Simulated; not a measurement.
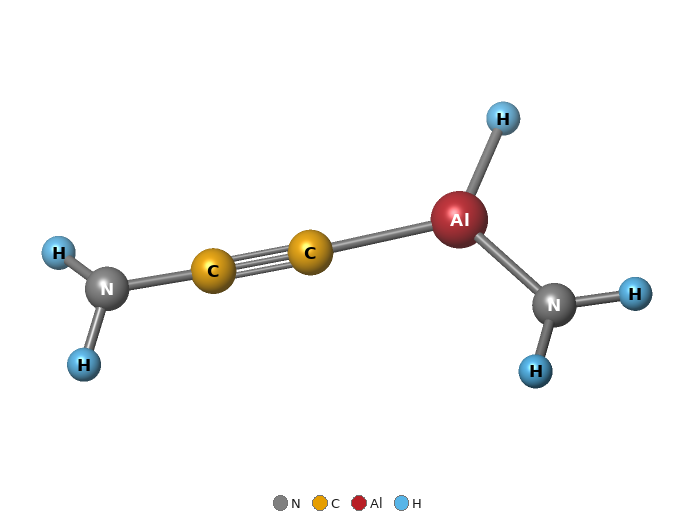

Starting geometry of the run.

Input:

```yaml
crystal:
  periodic: [false, false, false]
  atoms:
    - {symbol: N, position_ang: [1.964372, -0.935321, -2.003259]}
    - {symbol: C, position_ang: [1.077640, -0.681063, -1.041423]}
    - {symbol: C, position_ang: [0.304272, -0.434674, -0.131858]}
    - {symbol: Al, position_ang: [-0.880659, -0.110301, 1.294567]}
    - {symbol: N, position_ang: [-1.574607, 1.503260, 1.485704]}
    - {symbol: H, position_ang: [2.113599, -1.903667, -2.239500]}
    - {symbol: H, position_ang: [1.964369, -0.316139, -2.798386]}
    - {symbol: H, position_ang: [-1.289395, -1.228980, 2.333107]}
    - {symbol: H, position_ang: [-2.214439, 1.766212, 2.216997]}
    - {symbol: H, position_ang: [-1.381952, 2.289472, 0.887050]}
basis:
  gaussian: {orbitals: def2-SVP}
hamiltonian: {xc: {name: revPBE}}
md: {timestep: 0.5 fs, n_steps: 20, ensemble: nve, temperature: 1500, initial_velocities: maxwell_boltzmann, seed: 424}
```

It was started with:

```sh
dft run in.yaml --threads 2 --pin off --events-out ev --progress --plain --max-ram 4352MiB
```

Output (its end):

```
mean field -11722.56684176 eV, -430.7963855934 hartree, gradient 1.8e-5 eV, S^2 0.000000; 1 other end points of the search recorded, 0 dependent functions left out
the calculation of the forces begins
reference -11722.56689469 eV, -430.7963875385 hartree; 22, 22 occupied and 77, 77 virtual orbitals, 1143 factors
md step    20: t =    10.00 fs  T =  1128.9 K  F+E_penalty+E_count = -11722.56684176 eV  E_kin = 1.167361 eV  conserved = -11721.39948033 eV  (30 SCF iters)
Total energy: -11722.56689469 eV, -430.7963875385 hartree
Atom 0 at     1.997154    -0.875834    -2.130110 Å, force    -0.729818     0.118276     0.930631 eV/Å
Atom 1 at     1.115072    -0.756158    -1.096656 Å, force    -0.971929     0.324535     1.985867 eV/Å
Atom 2 at     0.394710    -0.654008    -0.024604 Å, force     0.980119     0.455696    -2.490924 eV/Å
Atom 3 at    -0.938572    -0.077413     1.315699 Å, force     0.748180    -0.447027     0.315189 eV/Å
Atom 4 at    -1.652835     1.597354     1.493795 Å, force     1.220257    -1.653150    -1.314917 eV/Å
Atom 5 at     2.376007    -1.792696    -2.353905 Å, force     0.036707    -0.214528    -0.054374 eV/Å
Atom 6 at     2.046805    -0.185121    -2.884719 Å, force    -0.193504    -0.015883     0.187894 eV/Å
Atom 7 at    -1.178838    -1.083548     2.594936 Å, force    -0.181379     0.195453    -0.536601 eV/Å
Atom 8 at    -2.316485     1.761793     2.207681 Å, force    -1.022737     0.453605     1.216406 eV/Å
Atom 9 at    -1.077278     2.400320     1.300043 Å, force     0.114104     0.783023    -0.239170 eV/Å
Dipole moment:     0.275084     0.187432    -0.605032 e Å
```

Self-consistency was reached.

Timing: the run behind this (10 atoms in its input) took 35 s of wall time on 2 threads of Arm Neoverse V1. The host was shared, so the time is rough. The program was a development build.
